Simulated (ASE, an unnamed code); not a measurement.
# CdS(110)/AlN(11-20) interface (296 atoms): cheaper and dearer calculations compared, part 2 of 3

Aim: see how far forces, energy, pressure and gap of CdS(110)/AlN(11-20) interface (296 atoms) move when the settings change, and what each change costs. A setting counts as converged where the r.m.s. difference of forces stays under 1 % of the r.m.s. force.

unnamed code; Kohn-Sham DFT, PBE, PAW (set soft_2), plane waves.

The cell: 36 Cd, 36 S, 112 Al and 112 N. The host structure and its lattice constant were typed by rule, without a check against the phase diagram. The Brillouin zone is sampled at Γ only, in a cell whose shortest periodic width is 10 Å.

So far. Step 3 (Support functions low): Forces differ from the reference by 0.67 meV/Å r.m.s., 0.10 % of their size, well within a tolerance of 1 %; the energy by -2.6 meV/atom. Step 4 (Functional revPBE): Forces differ from the reference by 29 meV/Å r.m.s., 4.4 % of their size; the pressure by +1.9 GPa and the gap by +0.044 eV.

**5. Dispersion D4**

Semilocal functionals miss long-range dispersion, so a term for it is added. Such a term doesn't depend on the density, so the levels stay.

This step: Kohn-Sham DFT, PBE+D4, PAW (set soft_2), plane waves (unnamed code).

The input, input.yaml:

```yaml
crystal:
  lattice:
    - [10.0771, 0.0, 0.0]
    - [0.0, 21.3767, 0.0]
    - [0.0, 0.0, 21.61665]
  atoms:
    [... the 296 atom lines of step 2 ...]
kpoints:
  mp_grid: { grid: [1, 1, 1] }
hamiltonian:
  xc: pbe
  dispersion: d4
scf:
  occupations: { method: fermi_dirac, width: 0.025 }
output:
  forces: true
  stress: true
  populations: true
  dos:
    method: { smearing: { sigma: 0.1 } }
    de: 0.1
    projected:
      site_lists:
        Al: [Al]
        Cd: [Cd]
        "N": ["N"]
        S: [S]
        CdS: [0, 1, 2, 3, 4, 5, 6, 7, 8, 9, 10, 11, 12, 13, 14, 15, 16, 17, 18, 19, 20, 21, 22, 23, 24, 25, 26, 27, 28, 29, 30, 31, 32, 33, 34, 35, 36, 37, 38, 39, 40, 41, 42, 43, 44, 45, 46, 47, 48, 49, 50, 51, 52, 53, 54, 55, 56, 57, 58, 59, 60, 61, 62, 63, 64, 65, 66, 67, 68, 69, 70, 71]
  eigenvalues: true
```

Started as:

```bash
dft run input.yaml --threads 4 --pin off --max-ram 15872MiB --backend cpu --events-out ev --progress --plain --runs-dir out
```

Numbers of over 12 decimals in the logs are rounded to 6 here.

The log of the run:

```text
[...]
Crystal: 296 atoms, lattice volume = 4656.554 Å³
Basis set: ecut = 420 eV, 90987 PW (Γ), exchange–correlation on 144×288×300 points (8 copies of the dense FFT grid, shifted against one another)
Bands: 1212, of which v1, the nominal top of the filled ones, is band 916 counted from 1 (915 counted from 0)
Symmetry: 1 space group operations
[...]
k-points: 1
[...]
SCF iter   1: F=—  HF=-433193.578254 eV  |F-HF|=—  |Δ(HF+E_count)|=         —  Δρ=2.76e-3  dr2=1.48e0  ethr=1.77e-3  ⟨swp⟩=6.0  Hψ=5138  notcnv=0  defer=184
[...]
SCF iter  11: F=—  HF=-433193.328774 eV  |F-HF|=—  |Δ(HF+E_count)|=   8.83e-7  Δρ=2.82e-6  dr2=4.79e-7  ethr=1.02e-10  ⟨swp⟩=2.0  Hψ=1663  notcnv=0  defer=288
SCF iter  12: F=-433193.328774 eV  HF=-433193.328774 eV  |F-HF|=2.32e-8  |Δ(HF+E_count)|=   4.28e-8  Δρ=9.70e-7  dr2=4.57e-8  ethr=5.46e-12  ⟨swp⟩=17.0  Hψ=7748  notcnv=0
SCF 1 converged in 12 iterations: F = -433193.328774 eV  dr2 = 4.57e-8
[...]
SCF converged after 12 iterations
Free energy (F): -433193.328774 eV
[...]
Internal energy: -433193.328765 eV  (E = F + TS)
E sigma→0 (E₀):  -433193.328770 eV
Entropy (-TS):   -0.000009 eV (-0.000 meV/atom)
Fermi energy:    6.582184 eV
[...]
Σ components = -433193.328774   (vs F -433193.328774, Δ=0.00e0)
--- Forces (eV/Å), atoms counted from 1 ---
  atom   1  Cd    -0.28793698     0.88017619     0.23106503
  atom   2  S      0.34096656     0.02858443    -0.66982323
  atom   3  Cd     0.04732873    -0.31489830    -0.16138329
  atom   4  S      0.15596575    -0.33172197    -0.20472955
[...]
atom 296  N     -1.22756778    -0.64177491     0.40235863
  max |Σ_I F_I| component: 6.67e-4 eV/Å
--- Stress (GPa, compression-positive) ---
       -5.715782       0.100197       0.155129
        0.100195      -1.105728      -0.143090
        0.155131      -0.143090      -2.016922
  P = ⅓ Tr σ = -2.9461 GPa (-29.461 kbar)
--- Band table (eV) ---
[...]
--- Löwdin populations: 296 sites ---
  site symbol       q [e]
     0     Cd     18.7564
     1      S      6.9363
     2     Cd     18.7234
[...]
295      N      5.9606
  spilling = 0.008011 (of n_electrons = 1832.000000)
```

The job ended after 8.4 min (4 threads of Arm Neoverse V1, shared host; peak memory 9.2 GiB).

Forces differ from the reference by 20 meV/Å r.m.s., 3.1 % of their size; the pressure by -2.9 GPa.

**6. Functional RPBE**

This functional strengthens the gradient correction of exchange, which tends to weaken binding against PBE.

This step: Kohn-Sham DFT, RPBE, PAW (set soft_2), plane waves (unnamed code).

input.yaml, as its differences from that of step 5:

```diff
@@ -10,4 +10,3 @@
 hamiltonian:
-  xc: pbe
-  dispersion: d4
+  xc: rpbe
 scf:
@@ -19,3 +18,3 @@
   dos:
-    method: { smearing: { sigma: 0.1 } }
+    method: { smearing: { sigma: 0.08 } }
     de: 0.1
```

The log of the run:

```text
[...]
Crystal: 296 atoms, lattice volume = 4656.554 Å³
Basis set: ecut = 420 eV, 90987 PW (Γ), exchange–correlation on 144×288×300 points (8 copies of the dense FFT grid, shifted against one another)
Bands: 1212, of which v1, the nominal top of the filled ones, is band 916 counted from 1 (915 counted from 0)
Symmetry: 1 space group operations
[...]
k-points: 1
[...]
SCF iter   1: F=—  HF=-434027.502254 eV  |F-HF|=—  |Δ(HF+E_count)|=         —  Δρ=4.40e-3  dr2=2.33e0  ethr=1.77e-3  ⟨swp⟩=6.0  Hψ=5138  notcnv=0  defer=184
[...]
SCF iter  12: F=—  HF=-434027.075803 eV  |F-HF|=—  |Δ(HF+E_count)|=   3.48e-7  Δρ=1.47e-6  dr2=1.21e-7  ethr=7.54e-11  ⟨swp⟩=2.0  Hψ=1615  notcnv=0  defer=288
SCF iter  13: F=-434027.075803 eV  HF=-434027.075803 eV  |F-HF|=1.90e-8  |Δ(HF+E_count)|=   2.01e-7  Δρ=1.25e-6  dr2=9.54e-8  ethr=5.46e-12  ⟨swp⟩=19.0  Hψ=7140  notcnv=0
SCF 1 converged in 13 iterations: F = -434027.075803 eV  dr2 = 9.54e-8
[...]
SCF converged after 13 iterations
Free energy (F): -434027.075803 eV
[...]
Internal energy: -434027.075800 eV  (E = F + TS)
E sigma→0 (E₀):  -434027.075801 eV
Entropy (-TS):   -0.000003 eV (-0.000 meV/atom)
Fermi energy:    6.755927 eV
[...]
Σ components = -434027.075803   (vs F -434027.075803, Δ=0.00e0)
--- Forces (eV/Å), atoms counted from 1 ---
  atom   1  Cd    -0.26140132     0.84928659     0.16885113
  atom   2  S      0.32191558     0.06105982    -0.74417008
  atom   3  Cd     0.04085147    -0.31834441    -0.19532724
  atom   4  S      0.15796102    -0.33738537    -0.23791790
[...]
atom 296  N     -1.20505836    -0.57343674     0.60944835
  max |Σ_I F_I| component: 8.13e-4 eV/Å
--- Stress (GPa, compression-positive) ---
       -0.258236       0.133441       0.161923
        0.133439       4.467763      -0.150837
        0.161926      -0.150837       3.308064
  P = ⅓ Tr σ = 2.5059 GPa (25.059 kbar)
--- Band table (eV) ---
[...]
--- Löwdin populations: 296 sites ---
  site symbol       q [e]
     0     Cd     18.7439
     1      S      6.9561
     2     Cd     18.7118
[...]
295      N      5.9739
  spilling = 0.007949 (of n_electrons = 1832.000000)
```

Wall time 8.1 min (4 threads); peak memory 9.2 GiB; 32 min of CPU time.

Forces differ from the reference by 39 meV/Å r.m.s., 5.8 % of their size; the pressure by +2.6 GPa and the gap by +0.057 eV.

**7. What each setting buys**

Each row is set against the plane-wave reference (Kohn-Sham DFT, PBE, PAW (set soft_2), plane waves; r.m.s. force component 0.663 eV/Å). Energies are set beside the reference only for runs with its functional, potentials and electron count. Times are for 4 threads of Arm Neoverse V1, shared host. The reference's time includes grids, which some other runs skip.

```tsv
run	Δ force, r.m.s. (meV/Å)	share of r.m.s. force (%)	Δ energy (meV/atom)	Δ pressure (GPa)	Δ gap (eV)	cycles	time	host memory (GiB)
reference	-	-	-	-	-	12	8.5 min	9.2
support functions low	0.667	0.101	-2.56	-2.0e-4	6.0e-4	18	9.7 min	7.5
functional revPBE	29.3	4.42	-	1.94	0.0441	13	8.2 min	9.2
dispersion D4	20.4	3.08	-	-2.87	0	12	8.4 min	9.2
functional RPBE	38.7	5.83	-	2.59	0.0565	13	8.1 min	9.2
```

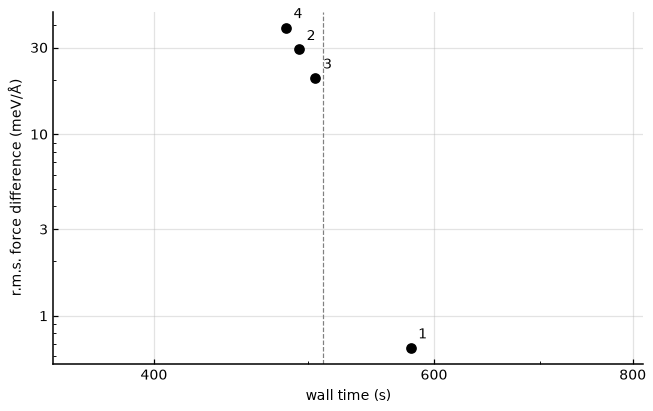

Force difference from the reference against wall time; the dashed line marks the reference's time. Points: 1 support functions low; 2 functional revPBE; 3 dispersion D4; 4 functional RPBE.

**8. The reference in detail**

With the settings judged, the reference run is read for its physics.

Neighbours are counted within 2.38 Å (Al-N), 2.98 Å (Cd-S).

Length of the force by element and coordination:

```tsv
element	coordination	atoms	mean length of the force (eV/Å)	spread	least	most
Al	all	112	1.28	0.693	0.208	2.70
Al	3	32	2.20	0.352	1.28	2.70
Al	4	80	0.918	0.395	0.208	1.82
Cd	all	36	0.474	0.205	0.0845	0.965
Cd	3	18	0.642	0.127	0.352	0.965
Cd	4	18	0.307	0.107	0.0845	0.519
N	all	112	0.963	0.441	0.277	2.08
N	3	32	1.32	0.470	0.441	2.08
N	4	80	0.821	0.337	0.277	1.74
S	all	36	0.616	0.293	0.171	1.30
S	3	18	0.781	0.275	0.357	1.30
S	4	18	0.450	0.205	0.171	1.07
```

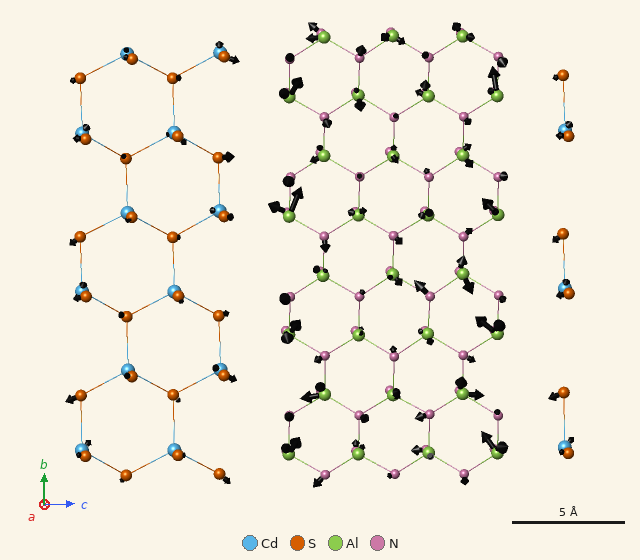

Forces as arrows; the longest in the cell is 2.70 eV/Å. Drawn is a slice 4 Å thick, seen along the normal of the bc plane.

Löwdin charges by element and coordination (they lack the spilled electrons, 0.050 e an atom on average):

```tsv
element	coordination	atoms	mean charge (e)	spread	least	most
Al	all	112	1.07	0.0411	0.943	1.11
Al	3	32	1.02	0.0464	0.943	1.09
Al	4	80	1.09	0.0136	1.06	1.11
Cd	all	36	1.26	0.0177	1.23	1.28
Cd	3	18	1.24	0.0103	1.23	1.26
Cd	4	18	1.27	0.0047	1.26	1.28
N	all	112	-1.02	0.0251	-1.05	-0.959
N	3	32	-0.986	0.0153	-1.02	-0.959
N	4	80	-1.04	0.008	-1.05	-1.02
S	all	36	-0.993	0.0594	-1.06	-0.908
S	3	18	-0.935	0.0156	-0.963	-0.908
S	4	18	-1.05	0.0039	-1.06	-1.04
```

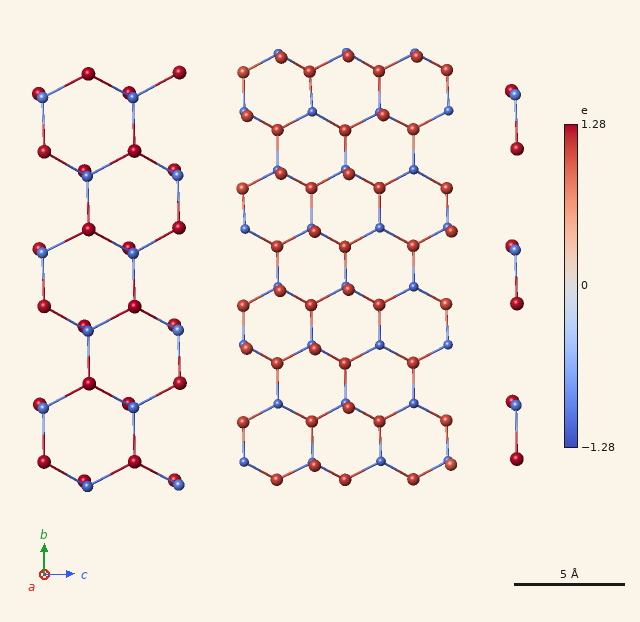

Atoms coloured by Löwdin charge. Drawn is a slice 4 Å thick, seen along the normal of the bc plane.

By region:

```tsv
region	atoms	mean length of the force (eV/Å)
CdS	72	0.545
AlN	224	1.12
```

Density of states as counts of states in windows of 1 eV (from the Fermi level), total and the larger projections:

```tsv
from (eV)	to (eV)	total	CdS	N p	Cd d	Al p	S p	Al s
-10	-9	0.0	0.0	0.0	0.0	0.0	0.0	0.0
-9	-8	267.2	266.6	0.1	256.5	0.2	8.9	0.1
-8	-7	93.8	92.4	0.6	86.3	0.4	1.3	0.2
-7	-6	65.2	0.1	41.1	0.0	11.7	0.0	10.6
-6	-5	91.5	0.9	58.7	0.1	14.0	0.5	13.4
-5	-4	148.5	47.1	67.9	2.0	15.8	29.7	11.0
-4	-3	107.7	21.0	64.1	1.2	15.4	15.1	4.3
-3	-2	262.1	68.8	157.7	3.5	24.3	62.5	4.4
-2	-1	161.3	55.9	91.2	2.9	8.8	52.0	1.2
-1	0	50.8	14.5	31.7	0.6	2.4	13.4	0.3
0	1	13.5	5.3	2.5	0.1	2.9	2.3	1.1
1	2	24.9	8.7	3.7	0.1	6.7	3.8	2.4
2	3	46.7	12.0	4.9	0.1	15.9	3.7	8.1
3	4	57.0	27.4	1.7	0.1	6.9	8.8	3.3
4	5	94.8	8.9	7.6	0.1	34.5	3.5	3.7
```

The curve was stored every 0.100 eV, coarse against its broadening of 0.08 eV, so these counts are rough.

Between -26 and -10 eV lie 296 more states.

The stored curve holds about 1544 of the 1832 electrons; the rest, give or take the few that broadening carries across the Fermi level, lie in deeper levels below its range.

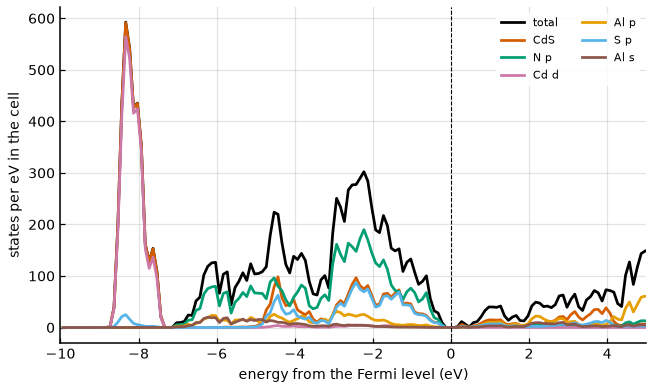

Total and projected density of states, with the broadening of the input.

The levels nearest the highest filled one (over half full), pooled over k-points and spins:

```tsv
level less the highest filled one (eV)	occupation
-0.275	2
-0.252	2
-0.166	2
-0.133	2
-0.0342	2
0	2
0.600	0
0.923	0
1.10	0
1.14	0
1.22	0
1.25	0
```

Planar average of the electrostatic potential energy along the normal, with the Fermi level as zero, after a running mean with a triangular window 4 Å wide at its base:

```tsv
height (Å)	potential energy (eV)
0.0	-1.27
0.9	-1.94
1.7	-2.03
2.6	-2.04
3.5	-2.03
4.3	-2.02
5.2	-1.95
6.1	-1.47
6.9	-0.15
7.8	0.21
8.6	-1.32
9.5	-3.62
10.4	-4.66
11.1	-4.89
12.0	-4.94
12.8	-4.92
13.7	-5.02
14.6	-4.86
15.4	-5.06
16.3	-4.78
17.1	-4.83
18.0	-3.96
18.9	-2.04
19.7	0.07
20.6	0.24
21.5	-1.05
```

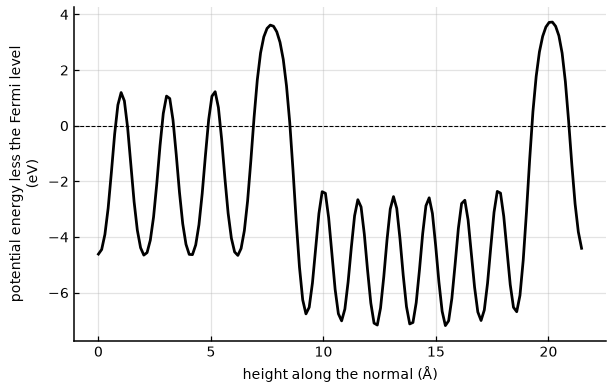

Planar average of the electrostatic potential energy; the dashed line is the Fermi level.

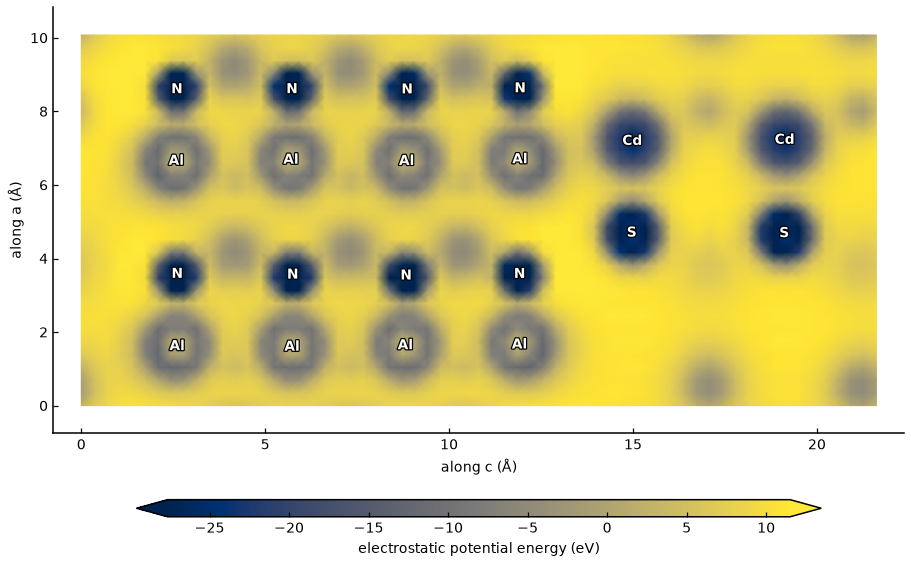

Electrostatic potential energy in the ca plane at fractional y = 0.103, with atoms of S and Cd and N and Al within 0.2 Å of it. With pseudopotentials it is smooth inside the atoms' cores, unlike the true potential. The map starts off the cell's origin, so that atoms lie inside it.

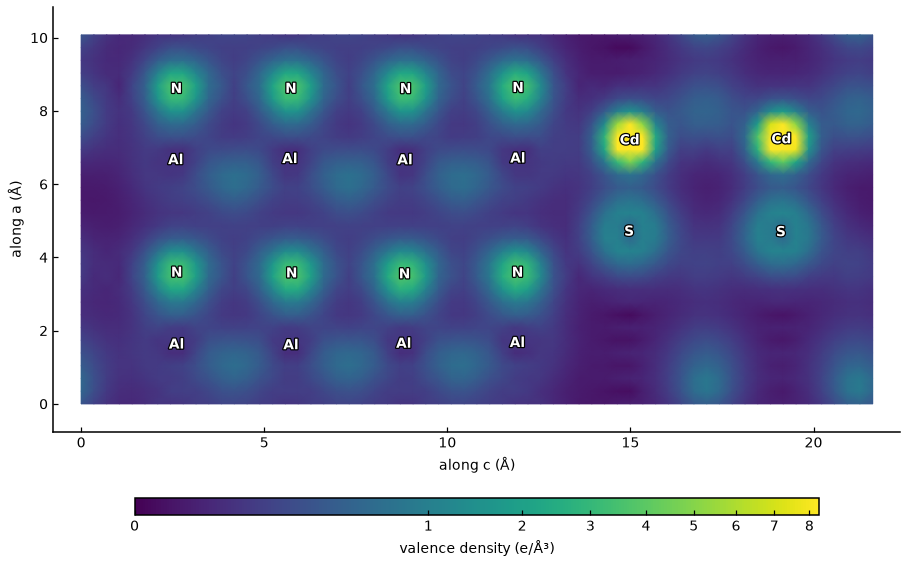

Valence density in the ca plane at fractional y = 0.103, with atoms of S and Cd and N and Al within 0.2 Å of it. It is the smooth field of the valence electrons, not physical close to the nuclei. The map starts off the cell's origin, so that atoms lie inside it. The colour scale is stretched toward low values.

Forces differ by site in this geometry: Al atoms with 3 neighbours bear 2.2 eV/Å on average, against 0.92 eV/Å for those with 4. Mean Löwdin charges: Al +1.07, Cd +1.26, N -1.02, S -0.99 e (they miss 0.80 % of the electrons, so they add up to more than the cell's charge). The largest share in the top eV of filled states is N p (60 % of the projected weight), and in the lowest eV of empty states Al p (27 % of the projected weight).

(Continued in part 3 of 3.)

[Logs are printed without paths, hosts, clocks, repeated set-up lines and the standing remarks that a program may print on its own settings, such as how far it seeks lower states.]

[Hosts, paths, dates, database ids (printed as entryN), source tags and the programs' standing remarks are cut or masked in the printed files.]
